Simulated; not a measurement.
CH₂AlFO

The calculation's input:

```
crystal:
  periodic: [false, false, false]
  atoms:
    - {symbol: C, position_ang: [-0.703906, 1.047975, 0.618739]}
    - {symbol: Al, position_ang: [0.195028, 2.710618, 1.027295]}
    - {symbol: F, position_ang: [1.646411, 2.971356, 0.251655]}
    - {symbol: O, position_ang: [-0.000651, 0.870726, 1.642338]}
    - {symbol: H, position_ang: [-1.274377, 0.173467, 0.235266]}
    - {symbol: H, position_ang: [-0.436296, 3.801174, 1.958530]}
basis:
  gaussian: {orbitals: def2-TZVPD}
hamiltonian: {xc: pbe0}
output: {forces: true, orbitals: {seedname: orbitals}}
```

Run with:

```sh
dft run input.yaml --threads 2 --pin off --max-ram 4350MiB --events-out events.jsonl --progress --plain --runs-dir runs
```

Geometry: PBE0-D3(BJ)/def2-SVP.

Method: isolated molecule in a Gaussian basis; Kohn-Sham density functional theory, functional PBE0.

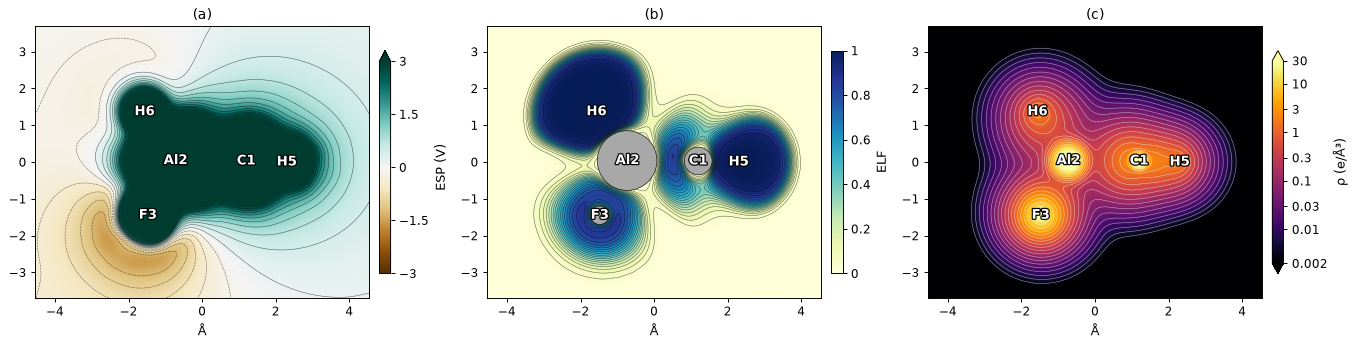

Figure 1. (a) electrostatic potential; (b) ELF; (c) electron density on the plane of atoms C1, Al2 and H6. Grey discs cover the atomic cores in the ELF map.

### What does the map show?

- The plane passes through C, Al, F and H nuclei.
- Al–F (1.67 Å): the density is about 0.89 e/Å³ at the midpoint; the ELF peaks at about 0.85 in the valence shell of F, 0.5 Å from its nucleus, and is about 0.35 at the midpoint.
- C–Al (1.93 Å): the density is about 0.6 e/Å³ at the midpoint; the ELF peaks at about 0.80 in the valence shell of C, 0.7 Å from its nucleus, and is about 0.55 at the midpoint.
- C–H (1.11 Å): ρ is about 2 e/Å³ halfway; the ELF climbs to about 1 towards the hydrogen, as it does in any bond to H: an ordinary covalent bond to hydrogen.
- Al–H (1.57 Å): the density is about 0.58 e/Å³ at the midpoint; the ELF climbs to about 1 towards the hydrogen.
- The ELF also peaks beside F3, away from the bonds: lone-pair regions.
- In this plane, outside the dense part of the molecule, the potential is most negative (−1.6 V) near F3.

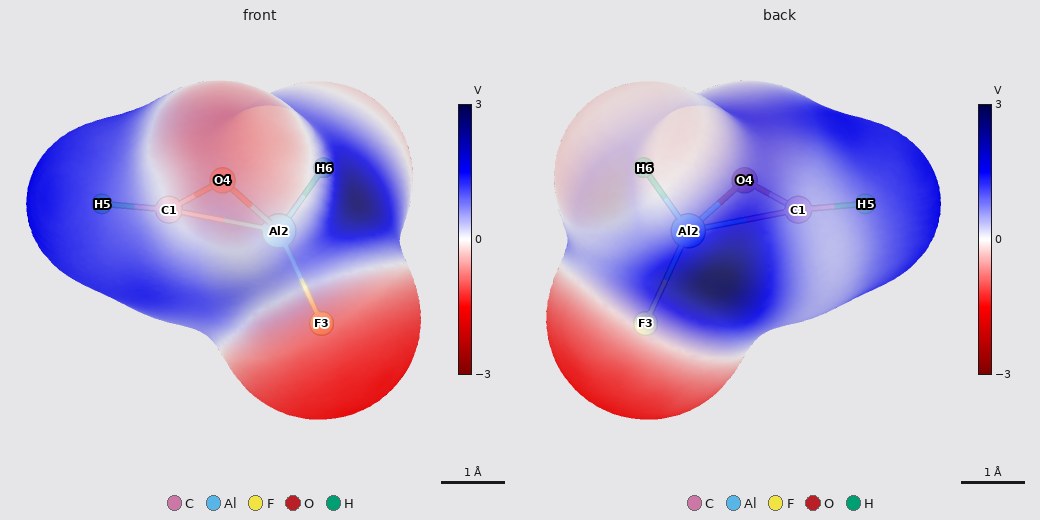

Figure 2. The electrostatic potential painted on the density surface at 0.002 e/bohr³, seen from the front and from behind; the colour scale runs from red (negative) to blue (positive).

### Describe the electrostatic potential map.

The most negative region (about −1.4 V) lies over F3, the most positive (about +2.9 V) over Al2.

### What dipole moment does the calculation give?

Its dipole moment is 2.56 D.

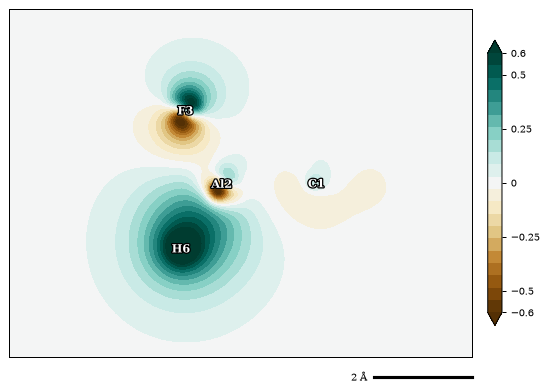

Figure 3. The HOMO−1 on the plane of atoms F3, Al2 and H6 (values in Å⁻³ᐟ²; the overall sign is arbitrary).

### Where does this orbital lie, and at what energy?

Its weight (Hirshfeld) is mainly on H6 (about 50 %), Al2 (about 35 %), F3 (about 10 %) and O4 (about 5 %). Its energy is −9.59 eV.

Cost: the run behind this (6 atoms in its input) took 6.6 s of wall time on 2 threads of Intel Xeon at 2.5 GHz (Skylake/Cascade Lake). The host was shared, so the time is rough. The program was a development build.
